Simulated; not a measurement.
Run report: SnO₂, single-point calculation

System: SnO₂ (slab, 6 atoms in the cell).
Method: DFT, PBE, dispersion d3bj, plane waves, PAW, no spin polarisation.

Some settings of this run were made unusual or wrong on purpose.

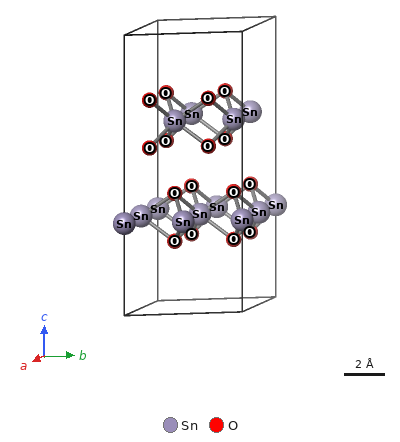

**Figure 1.** The input geometry (ball-and-stick view of the 2 × 2 repeat of the cell, with the vacuum cut short, seen slightly off an axis).

### The input
```yaml
crystal:
  lattice:
    - [3.0903697235, 0.0, 0.0]
    - [-1.5451848618, 2.6763386877, 0.0]
    - [0.0, 0.0, 42.4438987264]
  atoms:
    - { symbol: Sn, position: [0.0, 0.0, 0.4417220377] }
    - { symbol: O, position: [0.3333333333, 0.6666666667, 0.4706180671] }
    - { symbol: O, position: [0.3333333333, 0.6666666667, 0.4127383014] }
    - { symbol: Sn, position: [0.3333333333, 0.6666666667, 0.5582692384] }
    - { symbol: O, position: [0.6666666667, 0.3333333333, 0.5872626658] }
    - { symbol: O, position: [0.6666666667, 0.3333333333, 0.5293896895] }
  periodic: [true, true, false]
basis:
  ecutwfc: 420
kpoints:
  mp_grid: { grid: [12, 12, 1] }
hamiltonian:
  xc: pbe
  dispersion: d3bj
scf:
  occupations: { method: gaussian, width: 0.02 }
  mixing: { algorithm: anderson, beta: 0.005, ndim: 1 }
  max_iter: 75
output:
  forces: true
  eigenvalues: true
  stress: true
```

Machine: 1 thread of Intel Xeon @ 2.70GHz, 189 GiB of memory available, shared host.

Launched with:
```bash
dft run input.yaml --threads 1 --pin off --max-ram 2560MiB --backend cpu --events-out ev --progress --plain --runs-dir out
```

### The program's output
```
Engine: dft, x86_64-unknown-linux-gnu
Pseudopotentials: kind: paw
Pseudopotential: Sn, paw, valence charge 14, recommended cutoff 420 eV (normal), Sn.paw
Pseudopotential: O, paw, valence charge 6, recommended cutoff 420 eV (normal), O.paw
Functional definition: PBE
  parameter kappa = 0.804
  parameter beta = 0.06672455060314922
  exchange = pbe_x(kappa = kappa, mu = beta*pi^2/3)
  correlation = pbe_c(beta = beta)
Crystal: 6 atoms, lattice volume = 351.048 Å³
Basis set: ecut = 420 eV, 6813 PW (Γ), exchange–correlation on 48×48×576 points (8 copies of the dense FFT grid, shifted against one another)
Bands: 32, of which v1, the nominal top of the filled ones, is band 26 counted from 1 (25 counted from 0)
Symmetry: 6 space group operations
Space group: P3m1 (ITA 156), of the structure as read, at distance tolerance 7.1e-5 Å
k-points: 19 of 144 (time reversal used)
Non-local potential: Sn, projectors of the file, l = 0: 2, l = 1: 2, l = 2: 2, l = 3: 2
Non-local potential: O, projectors of the file, l = 0: 2, l = 1: 2, l = 2: 1
PAW form: soft (Blöchl's): semilocal exchange-correlation on the pseudo side does not see the compensation charge
PAW one-centre angular grid: Sn, 590 points (default); XC on 64 Gauss nodes
PAW one-centre angular grid: O, 110 points (default); XC on 64 Gauss nodes
Initial density: superposition of atomic densities (neutral atoms: chi_scale 0, normalization atom), corrected by the library's trained network
Initial wavefunctions: pseudopotential atomic-orbital guess
Functional: x = pbe(κ = 0.804, μ = 0.2195149727645171), c = pbe(β = 0.06672455060314922)
SCF iter   1: F=—  HF=-14315.020575 eV  |F-HF|=—  |Δ(HF+E_count)|=         —  Δρ=2.01e-3  dr2=1.16e-2  ethr=1.77e-3  ⟨swp⟩=17.0  Hψ=4975  notcnv=0
preconditioner: auto → Resta (q_TF=auto, 1.985 Å⁻¹)  ε∞=1.6  [insulator: Δε(μ)=0.446 eV  Ē_g=17.829 eV  σ=0.020 eV  W_gap=1.00  n_scr=26 (ndim 1)  ℏωp=14.3 eV  f_vac=0.761  D(μ)=0.00/eV (n_scr^D=0)  ε∞_Penn≈1.6  vacuum switching on, ρ_ref=2.3e-2 e/Å³]
SCF iter   2: F=—  HF=-14315.021075 eV  |F-HF|=—  |Δ(HF+E_count)|=   5.00e-4  Δρ=2.00e-3  dr2=1.10e-2  ethr=2.22e-5  ⟨swp⟩=4.0  Hψ=1788  notcnv=0  defer=37
SCF iter   3: F=—  HF=-14315.021052 eV  |F-HF|=—  |Δ(HF+E_count)|=   2.31e-5  Δρ=1.99e-3  dr2=1.08e-2  ethr=2.12e-5  ⟨swp⟩=1.0  Hψ=571  notcnv=0  defer=37
SCF iter   4: F=—  HF=-14315.021035 eV  |F-HF|=—  |Δ(HF+E_count)|=   1.68e-5  Δρ=1.97e-3  dr2=1.05e-2  ethr=2.07e-5  ⟨swp⟩=1.3  Hψ=591  notcnv=0  defer=37
SCF iter   5: F=—  HF=-14315.020985 eV  |F-HF|=—  |Δ(HF+E_count)|=   5.00e-5  Δρ=1.95e-3  dr2=1.02e-2  ethr=2.02e-5  ⟨swp⟩=1.5  Hψ=659  notcnv=0  defer=37
SCF iter   6: F=—  HF=-14315.020951 eV  |F-HF|=—  |Δ(HF+E_count)|=   3.40e-5  Δρ=1.94e-3  dr2=9.95e-3  ethr=1.96e-5  ⟨swp⟩=1.5  Hψ=644  notcnv=0  defer=37
SCF iter   7: F=—  HF=-14315.020925 eV  |F-HF|=—  |Δ(HF+E_count)|=   2.63e-5  Δρ=1.92e-3  dr2=9.70e-3  ethr=1.91e-5  ⟨swp⟩=1.3  Hψ=610  notcnv=0  defer=37
SCF iter   8: F=—  HF=-14315.020885 eV  |F-HF|=—  |Δ(HF+E_count)|=   3.93e-5  Δρ=1.90e-3  dr2=9.46e-3  ethr=1.87e-5  ⟨swp⟩=1.4  Hψ=624  notcnv=0  defer=37
SCF iter   9: F=—  HF=-14315.020858 eV  |F-HF|=—  |Δ(HF+E_count)|=   2.72e-5  Δρ=1.89e-3  dr2=9.23e-3  ethr=1.82e-5  ⟨swp⟩=1.3  Hψ=606  notcnv=0  defer=37
SCF iter  10: F=—  HF=-14315.020832 eV  |F-HF|=—  |Δ(HF+E_count)|=   2.68e-5  Δρ=1.87e-3  dr2=9.01e-3  ethr=1.77e-5  ⟨swp⟩=1.5  Hψ=605  notcnv=0  defer=37
SCF iter  11: F=—  HF=-14315.020803 eV  |F-HF|=—  |Δ(HF+E_count)|=   2.89e-5  Δρ=1.86e-3  dr2=8.80e-3  ethr=1.73e-5  ⟨swp⟩=1.4  Hψ=615  notcnv=0  defer=37
SCF iter  12: F=—  HF=-14315.020772 eV  |F-HF|=—  |Δ(HF+E_count)|=   3.07e-5  Δρ=1.84e-3  dr2=8.59e-3  ethr=1.69e-5  ⟨swp⟩=1.3  Hψ=592  notcnv=0  defer=37
SCF iter  13: F=—  HF=-14315.020746 eV  |F-HF|=—  |Δ(HF+E_count)|=   2.58e-5  Δρ=1.83e-3  dr2=8.40e-3  ethr=1.65e-5  ⟨swp⟩=1.4  Hψ=601  notcnv=0  defer=37
SCF iter  14: F=—  HF=-14315.020723 eV  |F-HF|=—  |Δ(HF+E_count)|=   2.34e-5  Δρ=1.82e-3  dr2=8.21e-3  ethr=1.61e-5  ⟨swp⟩=1.3  Hψ=593  notcnv=0  defer=37
SCF iter  15: F=—  HF=-14315.020698 eV  |F-HF|=—  |Δ(HF+E_count)|=   2.44e-5  Δρ=1.80e-3  dr2=8.03e-3  ethr=1.58e-5  ⟨swp⟩=1.5  Hψ=598  notcnv=0  defer=37
SCF iter  16: F=—  HF=-14315.020671 eV  |F-HF|=—  |Δ(HF+E_count)|=   2.72e-5  Δρ=1.79e-3  dr2=7.85e-3  ethr=1.54e-5  ⟨swp⟩=1.5  Hψ=610  notcnv=0  defer=37
SCF iter  17: F=—  HF=-14315.020654 eV  |F-HF|=—  |Δ(HF+E_count)|=   1.68e-5  Δρ=1.77e-3  dr2=7.68e-3  ethr=1.51e-5  ⟨swp⟩=1.3  Hψ=609  notcnv=0  defer=37
SCF iter  18: F=—  HF=-14315.020632 eV  |F-HF|=—  |Δ(HF+E_count)|=   2.21e-5  Δρ=1.76e-3  dr2=7.52e-3  ethr=1.48e-5  ⟨swp⟩=1.4  Hψ=602  notcnv=0  defer=37
SCF iter  19: F=—  HF=-14315.020613 eV  |F-HF|=—  |Δ(HF+E_count)|=   1.93e-5  Δρ=1.75e-3  dr2=7.36e-3  ethr=1.45e-5  ⟨swp⟩=1.3  Hψ=595  notcnv=0  defer=37
SCF iter  20: F=—  HF=-14315.020594 eV  |F-HF|=—  |Δ(HF+E_count)|=   1.93e-5  Δρ=1.74e-3  dr2=7.21e-3  ethr=1.41e-5  ⟨swp⟩=1.3  Hψ=581  notcnv=0  defer=37
SCF iter  21: F=—  HF=-14315.020575 eV  |F-HF|=—  |Δ(HF+E_count)|=   1.86e-5  Δρ=1.72e-3  dr2=7.06e-3  ethr=1.39e-5  ⟨swp⟩=1.2  Hψ=587  notcnv=0  defer=37
SCF iter  22: F=—  HF=-14315.020558 eV  |F-HF|=—  |Δ(HF+E_count)|=   1.66e-5  Δρ=1.71e-3  dr2=6.91e-3  ethr=1.36e-5  ⟨swp⟩=1.3  Hψ=598  notcnv=0  defer=37
SCF iter  23: F=—  HF=-14315.020539 eV  |F-HF|=—  |Δ(HF+E_count)|=   1.98e-5  Δρ=1.70e-3  dr2=6.78e-3  ethr=1.33e-5  ⟨swp⟩=1.3  Hψ=612  notcnv=0  defer=37
SCF iter  24: F=—  HF=-14315.020522 eV  |F-HF|=—  |Δ(HF+E_count)|=   1.65e-5  Δρ=1.69e-3  dr2=6.64e-3  ethr=1.30e-5  ⟨swp⟩=1.1  Hψ=580  notcnv=0  defer=37
SCF iter  25: F=—  HF=-14315.020507 eV  |F-HF|=—  |Δ(HF+E_count)|=   1.51e-5  Δρ=1.67e-3  dr2=6.51e-3  ethr=1.28e-5  ⟨swp⟩=1.2  Hψ=585  notcnv=0  defer=37
SCF iter  26: F=—  HF=-14315.020495 eV  |F-HF|=—  |Δ(HF+E_count)|=   1.18e-5  Δρ=1.66e-3  dr2=6.39e-3  ethr=1.25e-5  ⟨swp⟩=1.1  Hψ=576  notcnv=0  defer=37
SCF iter  27: F=—  HF=-14315.020482 eV  |F-HF|=—  |Δ(HF+E_count)|=   1.35e-5  Δρ=1.65e-3  dr2=6.27e-3  ethr=1.23e-5  ⟨swp⟩=1.3  Hψ=614  notcnv=0  defer=37
SCF iter  28: F=—  HF=-14315.020463 eV  |F-HF|=—  |Δ(HF+E_count)|=   1.88e-5  Δρ=1.64e-3  dr2=6.15e-3  ethr=1.21e-5  ⟨swp⟩=1.3  Hψ=579  notcnv=0  defer=37
SCF iter  29: F=—  HF=-14315.020449 eV  |F-HF|=—  |Δ(HF+E_count)|=   1.33e-5  Δρ=1.63e-3  dr2=6.03e-3  ethr=1.18e-5  ⟨swp⟩=1.2  Hψ=583  notcnv=0  defer=37
SCF iter  30: F=—  HF=-14315.020440 eV  |F-HF|=—  |Δ(HF+E_count)|=   9.62e-6  Δρ=1.62e-3  dr2=5.92e-3  ethr=1.16e-5  ⟨swp⟩=1.4  Hψ=581  notcnv=0  defer=37
SCF iter  31: F=—  HF=-14315.020555 eV  |F-HF|=—  |Δ(HF+E_count)|=   1.15e-4  Δρ=1.60e-3  dr2=5.75e-3  ethr=1.92e-6  ⟨swp⟩=13.3  Hψ=2892  notcnv=0
Mixer restart at iter 31: flushing history
iteration 31: the SCF's residuals had fallen too slowly under its mixing. It goes on by minimising its free energy, and can end on another state than longer mixing would; under `scf.algorithm: density_mixing` no SCF does so, but by `scf.convergence.dm_fallback`
SCF iter  32: F=—  HF=-14315.021305 eV  |F-HF|=—  |Δ(HF+E_count)|=   7.50e-4  Δρ=5.93e-4  dr2=1.69e-3  ethr=1.92e-6  ⟨swp⟩=13.2  Hψ=7110  notcnv=0
SCF iter  33: F=—  HF=-14315.020811 eV  |F-HF|=—  |Δ(HF+E_count)|=   4.94e-4  Δρ=2.01e-4  dr2=1.35e-4  ethr=1.92e-6  ⟨swp⟩=10.2  Hψ=3708  notcnv=0
SCF iter  34: F=—  HF=-14315.020783 eV  |F-HF|=—  |Δ(HF+E_count)|=   2.81e-5  Δρ=2.64e-5  dr2=2.67e-6  ethr=2.60e-7  ⟨swp⟩=6.4  Hψ=2610  notcnv=0
SCF iter  35: F=—  HF=-14315.020782 eV  |F-HF|=—  |Δ(HF+E_count)|=   6.06e-7  Δρ=4.61e-6  dr2=7.68e-8  ethr=1.92e-10  ⟨swp⟩=9.7  Hψ=4315  notcnv=0
SCF iter  36: F=-14315.020782 eV  HF=-14315.020782 eV  |F-HF|=1.01e-8  |Δ(HF+E_count)|=   2.09e-8  Δρ=1.59e-6  dr2=1.03e-8  ethr=1.48e-10  ⟨swp⟩=5.5  Hψ=3499  notcnv=0
SCF iter  37: F=-14315.020782 eV  HF=-14315.020782 eV  |F-HF|=9.77e-9  |Δ(HF+E_count)|=  4.37e-11  Δρ=1.58e-6  dr2=1.02e-8  ethr=1.98e-11  ⟨swp⟩=4.2  Hψ=3218  notcnv=0
SCF 1 converged in 37 iterations: F = -14315.020782 eV  dr2 = 1.02e-8
  greatest PAW one-centre occupation: 0.994 electrons in one spin orbital (limit 2), on the Sn atom at site 0 (counted from 0), in its partial waves of l = 2
```

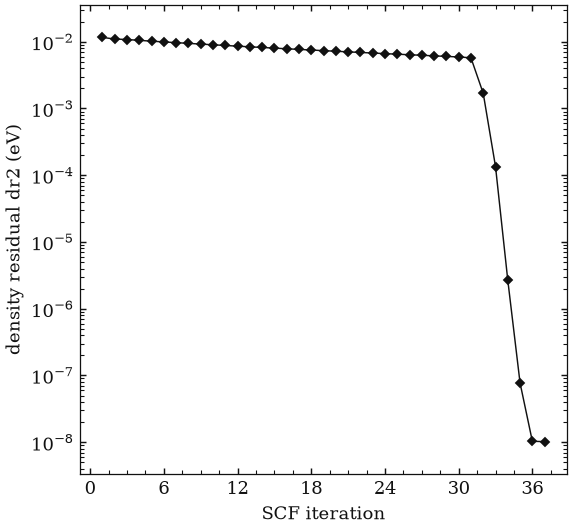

**Figure 2.** Convergence of the self-consistent field: density residual dr2 against the SCF iteration. The residual lingers near 8 × 10⁻³ from about step 1 to 31 before it falls again.

```
SCF converged after 37 iterations
Free energy (F): -14315.020782 eV
Harris-Foulkes:  -14315.020782 eV  (|F-HF|=9.77e-9)
Internal energy: -14315.020782 eV  (E = F + TS)
E sigma→0 (E₀):  -14315.020782 eV
Fermi energy:    -8.220273 eV
--- Per-component energies (eV) ---
  E_band       = -1054.157242
  E_kinetic    = 1072.387557
  E_local      = -227064.618804  (includes V_loc(G=0)·N_el)
  E_nonlocal   = 132.209052
  E_hartree    = 113123.447986
  E_xc         = -1054.522998
  E_vxc        = -562.736472  (∫ρ·V_xc dr)
  E_paw        = -8920.482354  (= ΣΔE_a)
  E_vpaw       = -878.303793  (= ΣTr[D̂ρ^β])
  E_aug_tail   = 0.009342  (compensation charges beyond the density's cutoff)
  E_ewald      = 108397.476090
  E_disp       = -0.926651  (pairwise vdW)
  E_smearing   = -0.000000  (= −TS)
  E_closure    = -0.000000  (closes the sum)
  Σ components = -14315.020782   (vs F -14315.020782, Δ=0.00e0)
--- Forces (eV/Å), atoms counted from 1 ---
  atom   1  Sn    -0.00000000     0.00000000    -0.00089623
  atom   2  O      0.00000000    -0.00000000     0.00295416
  atom   3  O      0.00000000    -0.00000000    -0.00201068
  atom   4  Sn    -0.00000000     0.00000000     0.00181686
  atom   5  O      0.00000000    -0.00000000     0.00173103
  atom   6  O      0.00000000    -0.00000000    -0.00356753
  max |Σ_I F_I| component: 2.76e-5 eV/Å
--- 2D stress c σ (N/m, compression-positive) ---
        0.183876      -0.000000       0.000000
       -0.000000       0.183876       0.000000
        0.000000       0.000000       0.000000
  P = ½ c Tr σ = 0.1839 N/m
--- Band table (eV; the first three rows and the last of 19) ---
  k-point 0: bands = ["-29.2541", "-29.2541", "-29.2231", "-29.2231", "-29.1825", "-29.1508", "-28.9205", "-28.9205", "-28.8892", "-28.8892", "-27.0418", "-26.9563", "-25.3458", "-25.2254", "-14.2419", "-13.9808", "-9.8837", "-9.8837", "-9.8304", "-9.8304", "-9.5567", "-9.3240", "-9.3240", "-9.2713", "-9.2713", "-8.8948", "-7.9911", "-7.4305", "-2.7854", "-2.4496", "-0.2465", "-0.1965"]
  k-point 1: bands = ["-29.2967", "-29.2656", "-29.2318", "-29.2008", "-29.1459", "-29.1142", "-28.9669", "-28.9356", "-28.9247", "-28.8934", "-26.9535", "-26.8695", "-25.2552", "-25.1379", "-14.2525", "-14.0304", "-10.3555", "-10.2191", "-9.9807", "-9.9225", "-9.6007", "-9.5432", "-9.4465", "-9.3385", "-9.2811", "-8.8085", "-7.5251", "-7.1114", "-2.4400", "-2.1258", "-0.1124", "-0.0578"]
  k-point 2: bands = ["-29.3797", "-29.3487", "-29.1703", "-29.1392", "-29.0848", "-29.0778", "-29.0535", "-29.0459", "-28.9361", "-28.9048", "-26.7032", "-26.6236", "-25.0139", "-24.9052", "-14.3215", "-14.2046", "-11.1599", "-10.8405", "-10.2381", "-10.2371", "-10.1728", "-10.1695", "-9.3772", "-9.3075", "-9.3029", "-8.6906", "-6.6982", "-6.4618", "-1.5921", "-1.3296 (-1.3296°)", "-0.0741", "0.0085"]
  k-point 18: bands = ["-29.4854", "-29.4549", "-29.4534", "-29.4219", "-29.0757", "-29.0740", "-29.0445", "-29.0429", "-28.8726", "-28.8405", "-25.1792", "-25.1479", "-23.8978", "-23.8653", "-14.9098", "-14.8800", "-13.5828", "-13.5504", "-11.8265", "-11.7765", "-11.5303", "-11.4669", "-10.4298", "-10.4052", "-8.5216", "-8.4777", "-3.7815", "-3.7221", "-3.6441", "-3.5989", "1.2579", "1.3123"]
  ° read free of the cell's end (the report's vacuum.weakly_bound_levels)
```

### What the run reported

```csv
quantity,value
outcome,converged
electrons treated,52
free energy,−14315.0208 eV
Fermi energy,−8.220 eV
gap on the k-point mesh,0.46 eV
largest force (length of the vector),0.004 eV/Å
wall time,2.8 min
peak memory,0.77 GiB
```

### Remarks

The input was spoiled on purpose: mixing far too weak (`scf.mixing`). The run converged; whether the setting changed the result can't be told without a sound run beside it.
